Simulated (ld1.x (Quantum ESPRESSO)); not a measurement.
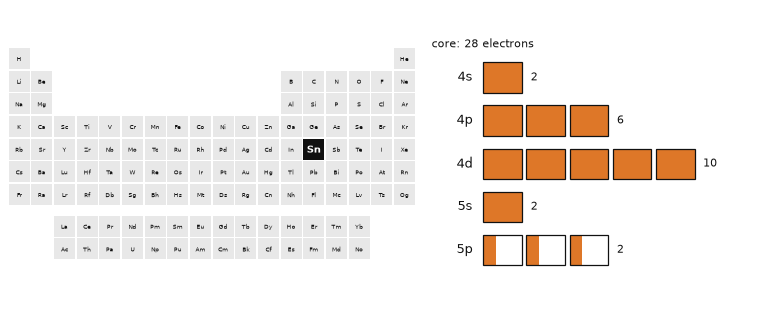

Left, the place of tin in the periodic table; right, the valence shells of the reference configuration: a box for each of the 2l + 1 orbitals, shaded by the share of the shell that is filled, with the electron count at the right.

# Pseudopotential generation for Sn (part 1 of 2)

Tin (Sn, Z = 50), core [Ar] 3d10, reference valence 4s2 4p6 4d10 5s2 5p2, valence charge 22. Computed at this level: TM potential, PBE, scalar-relativistic, made with ld1.x (Quantum ESPRESSO) 7.5.

Input file:
```
 &input
   title='Sn', zed=50., rel=1, dft='PBE', iswitch=3,
   config='[Kr] 4d10 5s2 5p2',
   nld=3, rlderiv=1.90, eminld=-12.0, emaxld=5.0, deld=0.04
 /
 &inputp
   pseudotype=2, tm=.true., lloc=0,
   nlcc=.false.,
   file_pseudopw='Sn.UPF', file_wfcaegen='ae.wfc', file_wfcncgen='nc.wfc', file_beta='beta', file_chi='chi'
 /
3
4P  2  1   6.00   0.00  0.80  0.80  0.0
4D  3  2  10.00   0.00  1.75  1.75  0.0
4S  1  0   2.00   0.00  0.95  0.95  0.0
 &test
   configts(1)='4s2 4p6 4d10 5s2 5p2'
 /
```

Input of the test run:
```
 &input
   title='Sn', zed=50., rel=1, dft='PBE', iswitch=2,
   config='[Kr] 4d10 5s2 5p2'
 /
 &test
   file_pseudo='Sn.UPF', nconf=8,
   configts(1)='4s2 4p6 4d10 5s2 5p2',
   configts(2)='4s2 4p6 4d10 5s2 5p1',
   configts(3)='4s2 4p6 4d10 5s2 5p0',
   configts(4)='4s2 4p6 4d10 5s1 5p0',
   configts(5)='4s2 4p6 4d9 5s2 5p3',
   configts(6)='4s2 4p6 4d10 5s2 5p2.3',
   configts(7)='4s1 4p6 4d10 5s2 5p2',
   configts(8)='4s2 4p6 4d10 5s1 5p3'
 /
```

Launched with:
```bash
ld1.x < Sn.in > Sn.out
```

Output:
```
     Program LD1 v.7.5
     --------------------------- All-electron run ----------------------------

     Sn
     scalar relativistic calculation

     atomic number is 50.00
     dft =PBE   lsd =0 sic =0 latt =0  beta=0.20 tr2=1.0E-14
     Exchange-correlation= PBE
                           (   1   4   3   4   0   0   0)
     mesh =1243 r(mesh) = 100.78374 a.u. xmin = -7.00 dx = 0.01250
     1 Ry =  13.60569312 eV, c = 137.03599908

     n l     nl                  e(Ry)          e(Ha)          e(eV)
     1 0     1S 1( 2.00)     -2132.5094     -1066.2547    -29014.2686
     2 0     2S 1( 2.00)      -321.9321      -160.9660     -4380.1088
     2 1     2P 1( 6.00)      -288.9932      -144.4966     -3931.9523
     3 0     3S 1( 2.00)       -62.1247       -31.0624      -845.2497
     3 1     3P 1( 6.00)       -51.3616       -25.6808      -698.8107
     4 0     4S 1( 2.00)        -9.8437        -4.9218      -133.9301
     4 1     4P 1( 6.00)        -6.5928        -3.2964       -89.7001
     3 2     3D 1(10.00)       -34.7961       -17.3980      -473.4246
     4 2     4D 1(10.00)        -1.8991        -0.9496       -25.8391
     5 0     5S 1( 2.00)        -0.7753        -0.3877       -10.5488
     5 1     5P 1( 2.00)        -0.2715        -0.1358        -3.6941

     final scf error:  8.2E-15 reached in  31 iterations

     Etot =  -12354.410875 Ry,   -6177.205437 Ha, -168090.323077 eV

     Ekin =   12899.149735 Ry,    6449.574868 Ha,  175501.872843 eV
     Encl =  -29875.374000 Ry,  -14937.687000 Ha, -406475.170578 eV
     Eh   =    4951.344976 Ry,    2475.672488 Ha,   67366.480290 eV
     Exc  =    -329.531586 Ry,    -164.765793 Ha,   -4483.505633 eV

     normalization and overlap integrals

     s(1S/1S) =  1.000000  <r> =   0.0291  <r2> =    0.0011  r(max) =   0.0188
     s(2S/2S) =  1.000000  <r> =   0.1255  <r2> =    0.0186  r(max) =   0.1054
     s(2P/2P) =  1.000000  <r> =   0.1096  <r2> =    0.0147  r(max) =   0.0853
     s(3S/3S) =  1.000000  <r> =   0.3393  <r2> =    0.1317  r(max) =   0.3090
     s(3P/3P) =  1.000000  <r> =   0.3377  <r2> =    0.1323  r(max) =   0.3013
     s(4S/4S) =  1.000000  <r> =   0.8186  <r2> =    0.7582  r(max) =   0.7412
     s(4P/4P) =  1.000000  <r> =   0.8859  <r2> =    0.8969  r(max) =   0.7890
     s(3D/3D) =  1.000000  <r> =   0.3146  <r2> =    0.1175  r(max) =   0.2498
     s(4D/4D) =  1.000000  <r> =   1.0991  <r2> =    1.4383  r(max) =   0.8829
     s(5S/5S) =  1.000000  <r> =   2.3966  <r2> =    6.5684  r(max) =   2.0147
     s(5P/5P) =  1.000000  <r> =   3.2510  <r2> =   12.4120  r(max) =   2.5548

     ------------------------ End of All-electron run ------------------------

     --------------------- Generating NC pseudopotential ---------------------

      Generating local pot.: lloc=0, matching radius rcloc =   0.9500

      Wfc   4P  rcut= 0.809  Using Troullier-Martins method

      Wfc   4D  rcut= 1.756  Using Troullier-Martins method

     ------------------- End of pseudopotential generation -------------------

     --------------------------- All-electron run ----------------------------

     Sn
     scalar relativistic calculation

     atomic number is 50.00
     dft =PBE   lsd =0 sic =0 latt =0  beta=0.20 tr2=1.0E-14
     Exchange-correlation= PBE
                           (   1   4   3   4   0   0   0)
     mesh =1243 r(mesh) = 100.78374 a.u. xmin = -7.00 dx = 0.01250
     1 Ry =  13.60569312 eV, c = 137.03599908

     n l     nl                  e(Ry)          e(Ha)          e(eV)
     1 0     1S 1( 2.00)     -2132.5094     -1066.2547    -29014.2686
     2 0     2S 1( 2.00)      -321.9321      -160.9660     -4380.1088
     2 1     2P 1( 6.00)      -288.9932      -144.4966     -3931.9523
     3 0     3S 1( 2.00)       -62.1247       -31.0624      -845.2497
     3 1     3P 1( 6.00)       -51.3616       -25.6808      -698.8107
     4 0     4S 1( 2.00)        -9.8437        -4.9218      -133.9301
     4 1     4P 1( 6.00)        -6.5928        -3.2964       -89.7001
     3 2     3D 1(10.00)       -34.7961       -17.3980      -473.4246
     4 2     4D 1(10.00)        -1.8991        -0.9496       -25.8391
     5 0     5S 1( 2.00)        -0.7753        -0.3877       -10.5488
     5 1     5P 1( 2.00)        -0.2715        -0.1358        -3.6941

     final scf error:  8.2E-15 reached in  31 iterations

     Etot =  -12354.410875 Ry,   -6177.205437 Ha, -168090.323077 eV

     Ekin =   12899.149735 Ry,    6449.574868 Ha,  175501.872843 eV
     Encl =  -29875.374000 Ry,  -14937.687000 Ha, -406475.170578 eV
     Eh   =    4951.344976 Ry,    2475.672488 Ha,   67366.480290 eV
     Exc  =    -329.531586 Ry,    -164.765793 Ha,   -4483.505633 eV

     normalization and overlap integrals

     s(1S/1S) =  1.000000  <r> =   0.0291  <r2> =    0.0011  r(max) =   0.0188
     s(2S/2S) =  1.000000  <r> =   0.1255  <r2> =    0.0186  r(max) =   0.1054
     s(2P/2P) =  1.000000  <r> =   0.1096  <r2> =    0.0147  r(max) =   0.0853
     s(3S/3S) =  1.000000  <r> =   0.3393  <r2> =    0.1317  r(max) =   0.3090
     s(3P/3P) =  1.000000  <r> =   0.3377  <r2> =    0.1323  r(max) =   0.3013
     s(4S/4S) =  1.000000  <r> =   0.8186  <r2> =    0.7582  r(max) =   0.7412
     s(4P/4P) =  1.000000  <r> =   0.8859  <r2> =    0.8969  r(max) =   0.7890
     s(3D/3D) =  1.000000  <r> =   0.3146  <r2> =    0.1175  r(max) =   0.2498
     s(4D/4D) =  1.000000  <r> =   1.0991  <r2> =    1.4383  r(max) =   0.8829
     s(5S/5S) =  1.000000  <r> =   2.3966  <r2> =    6.5684  r(max) =   2.0147
     s(5P/5P) =  1.000000  <r> =   3.2510  <r2> =   12.4120  r(max) =   2.5548

     ------------------------ End of All-electron run ------------------------

     Computing logarithmic derivative in   1.90455
     Computing logarithmic derivative in   1.90455
     Computing the partial wave expansion
       no projector for channel:   0
     R is outside the sphere for l=    1 j= 0.00
     R is outside the sphere for l=    2 j= 0.00

     ---------------------- Testing the pseudopotential ----------------------

     Sn
     scalar relativistic calculation

     atomic number is 50.00   valence charge is 22.00
     dft =PBE   lsd =0 sic =0 latt =0  beta=0.20 tr2=1.0E-14
     mesh =1243 r(mesh) = 100.78374 xmin = -7.00 dx = 0.01250

     n l     nl             e AE (Ry)        e PS (Ry)    De AE-PS (Ry)
     1 0     4S   1( 2.00)       -9.84368       -9.84386        0.00018
     2 1     4P   1( 6.00)       -6.59284       -6.59300        0.00016
     3 2     4D   1(10.00)       -1.89914       -1.89915        0.00000
     2 0     5S   1( 2.00)       -0.77532       -0.79642        0.02109  !
     3 1     5P   1( 2.00)       -0.27151       -0.27776        0.00625  !

     eps = 8.6E-15  iter = 23

     Etot =  -12354.410875 Ry,   -6177.205437 Ha, -168090.323077 eV
     Etotps =  -425.799126 Ry,    -212.899563 Ha,   -5793.292245 eV

     Ekin =     153.203445 Ry,      76.601723 Ha,    2084.439064 eV
     Encl =    -885.720604 Ry,    -442.860302 Ha,  -12050.842729 eV
     Ehrt =     356.147634 Ry,     178.073817 Ha,    4845.635421 eV
     Ecxc =     -35.428793 Ry,     -17.714396 Ha,    -482.033281 eV
     Epseu=     -14.000810 Ry,      -7.000405 Ha,    -190.490721 eV

     ---------------------- End of pseudopotential test ----------------------
```

Output of the test run (extracts):
```
     ---------------------- Testing the pseudopotential ----------------------

     Sn
     scalar relativistic calculation

     atomic number is 50.00   valence charge is 22.00
     dft =PBE   lsd =0 sic =0 latt =0  beta=0.20 tr2=1.0E-14
     mesh =1243 r(mesh) = 100.78374 xmin = -7.00 dx = 0.01250

     n l     nl             e AE (Ry)        e PS (Ry)    De AE-PS (Ry)
     1 0     4S   1( 2.00)       -9.84368       -9.84386        0.00018
     2 1     4P   1( 6.00)       -6.59284       -6.59300        0.00016
     3 2     4D   1(10.00)       -1.89914       -1.89915        0.00000
     2 0     5S   1( 2.00)       -0.77532       -0.79642        0.02109  !
     3 1     5P   1( 2.00)       -0.27151       -0.27776        0.00625  !

     eps = 8.5E-15  iter = 23

     Etot =  -12354.410875 Ry,   -6177.205437 Ha, -168090.323077 eV
     Etotps =  -425.799126 Ry,    -212.899563 Ha,   -5793.292245 eV

     Ekin =     153.203445 Ry,      76.601723 Ha,    2084.439064 eV
     Encl =    -885.720604 Ry,    -442.860302 Ha,  -12050.842729 eV
     Ehrt =     356.147634 Ry,     178.073817 Ha,    4845.635421 eV
     Ecxc =     -35.428793 Ry,     -17.714396 Ha,    -482.033281 eV
     Epseu=     -14.000810 Ry,      -7.000405 Ha,    -190.490721 eV

     ---------------------- End of pseudopotential test ----------------------

     ---------------------- Testing the pseudopotential ----------------------

     Sn
     scalar relativistic calculation

     atomic number is 50.00   valence charge is 22.00
     dft =PBE   lsd =0 sic =0 latt =0  beta=0.20 tr2=1.0E-14
     mesh =1243 r(mesh) = 100.78374 xmin = -7.00 dx = 0.01250

     n l     nl             e AE (Ry)        e PS (Ry)    De AE-PS (Ry)
     1 0     4S   1( 2.00)      -10.43088      -10.43795        0.00707  !
     2 1     4P   1( 6.00)       -7.18006       -7.18704        0.00698  !
     3 2     4D   1(10.00)       -2.48469       -2.49125        0.00657  !
     2 0     5S   1( 2.00)       -1.30909       -1.33673        0.02764  !
     3 1     5P   1( 1.00)       -0.75374       -0.76544        0.01171  !

     eps = 5.4E-15  iter = 20

     Etot =  -12353.905608 Ry,   -6176.952804 Ha, -168083.448573 eV
     Etotps =  -425.284805 Ry,    -212.642403 Ha,   -5786.294551 eV
     dEtot_ae =       0.505267 Ry
     dEtot_ps =       0.514321 Ry,   Delta E=      -0.009054 Ry

     Ekin =     152.832489 Ry,      76.416244 Ha,    2079.391939 eV
     Encl =    -872.650391 Ry,    -436.325196 Ha,  -11873.013429 eV
     Ehrt =     343.541835 Ry,     171.770918 Ha,    4674.124788 eV
     Ecxc =     -35.022252 Ry,     -17.511126 Ha,    -476.502010 eV
     Epseu=     -13.986486 Ry,      -6.993243 Ha,    -190.295839 eV

     ---------------------- End of pseudopotential test ----------------------

     ---------------------- Testing the pseudopotential ----------------------

     Sn
     scalar relativistic calculation

     atomic number is 50.00   valence charge is 22.00
     dft =PBE   lsd =0 sic =0 latt =0  beta=0.20 tr2=1.0E-14
     mesh =1243 r(mesh) = 100.78374 xmin = -7.00 dx = 0.01250

     n l     nl             e AE (Ry)        e PS (Ry)    De AE-PS (Ry)
     1 0     4S   1( 2.00)      -11.12662      -11.14160        0.01497  !
     2 1     4P   1( 6.00)       -7.87557       -7.89022        0.01465  !
     3 2     4D   1(10.00)       -3.17575       -3.18941        0.01366  !
     2 0     5S   1( 2.00)       -1.91763       -1.95264        0.03501  !
     3 1     5P   1( 0.00)       -1.30765       -1.32551        0.01786  !

     eps = 5.1E-15  iter = 14

     Etot =  -12352.880119 Ry,   -6176.440059 Ha, -168069.496083 eV
     Etotps =  -424.244357 Ry,    -212.122178 Ha,   -5772.138529 eV
     dEtot_ae =       1.530756 Ry
     dEtot_ps =       1.554769 Ry,   Delta E=      -0.024014 Ry

     Ekin =     152.193468 Ry,      76.096734 Ha,    2070.697619 eV
     Encl =    -857.194093 Ry,    -428.597047 Ha,  -11662.719781 eV
     Ehrt =     329.280317 Ry,     164.640159 Ha,    4480.086948 eV
     Ecxc =     -34.552249 Ry,     -17.276125 Ha,    -470.107303 eV
     Epseu=     -13.971799 Ry,      -6.985900 Ha,    -190.096013 eV

     ---------------------- End of pseudopotential test ----------------------

     ---------------------- Testing the pseudopotential ----------------------

     Sn
     scalar relativistic calculation

     atomic number is 50.00   valence charge is 22.00
     dft =PBE   lsd =0 sic =0 latt =0  beta=0.20 tr2=1.0E-14
     mesh =1243 r(mesh) = 100.78374 xmin = -7.00 dx = 0.01250

     n l     nl             e AE (Ry)        e PS (Ry)    De AE-PS (Ry)
     1 0     4S   1( 2.00)      -12.01256      -12.04092        0.02836  !
     2 1     4P   1( 6.00)       -8.76001       -8.78722        0.02721  !
     3 2     4D   1(10.00)       -4.04706       -4.07162        0.02456  !
     2 0     5S   1( 1.00)       -2.64311       -2.68870        0.04559  !
     3 1     5P   1( 0.00)       -1.96962       -1.99616        0.02653  !

     eps = 3.4E-15  iter = 15

     Etot =  -12350.603760 Ry,   -6175.301880 Ha, -168038.524645 eV
     Etotps =  -421.927397 Ry,    -210.963698 Ha,   -5740.614678 eV
     dEtot_ae =       3.807115 Ry
     dEtot_ps =       3.871730 Ry,   Delta E=      -0.064615 Ry

     Ekin =     151.812756 Ry,      75.906378 Ha,    2065.517775 eV
     Encl =    -837.647829 Ry,    -418.823915 Ha,  -11396.779308 eV
     Ehrt =     311.976615 Ry,     155.988308 Ha,    4244.658091 eV
     Ecxc =     -33.921304 Ry,     -16.960652 Ha,    -461.522847 eV
     Epseu=     -14.147636 Ry,      -7.073818 Ha,    -192.488388 eV

     ---------------------- End of pseudopotential test ----------------------

     ---------------------- Testing the pseudopotential ----------------------

     Sn
     scalar relativistic calculation

     atomic number is 50.00   valence charge is 22.00
     dft =PBE   lsd =0 sic =0 latt =0  beta=0.20 tr2=1.0E-14
     mesh =1243 r(mesh) = 100.78374 xmin = -7.00 dx = 0.01250

     n l     nl             e AE (Ry)        e PS (Ry)    De AE-PS (Ry)
     1 0     4S   1( 2.00)      -10.34993      -10.33680       -0.01313  !
     2 1     4P   1( 6.00)       -7.07836       -7.06678       -0.01158  !
     3 2     4D   1( 9.00)       -2.32176       -2.30975       -0.01201  !
     2 0     5S   1( 2.00)       -0.91758       -0.94112        0.02354  !
     3 1     5P   1( 3.00)       -0.35217       -0.35950        0.00733  !

     eps = 9.0E-15  iter = 24

     Etot =  -12352.612679 Ry,   -6176.306339 Ha, -168065.857372 eV
     Etotps =  -424.012957 Ry,    -212.006478 Ha,   -5768.990173 eV
     dEtot_ae =       1.798196 Ry
     dEtot_ps =       1.786169 Ry,   Delta E=       0.012027 Ry

     Ekin =     150.052756 Ry,      75.026378 Ha,    2041.571753 eV
     Encl =    -873.414724 Ry,    -436.707362 Ha,  -11883.412706 eV
     Ehrt =     347.684564 Ry,     173.842282 Ha,    4730.489486 eV
     Ecxc =     -34.647843 Ry,     -17.323922 Ha,    -471.407924 eV
     Epseu=     -13.687710 Ry,      -6.843855 Ha,    -186.230781 eV

     ---------------------- End of pseudopotential test ----------------------
```

(Continued in part 2.) Outcome of the run: generated; the pseudo-atom misses its reference levels by up to 0.29 eV (5s, which has no pseudo-wave of its own).

The calculation behind this took 1.7 s (wall time) on one thread (processor not recorded).
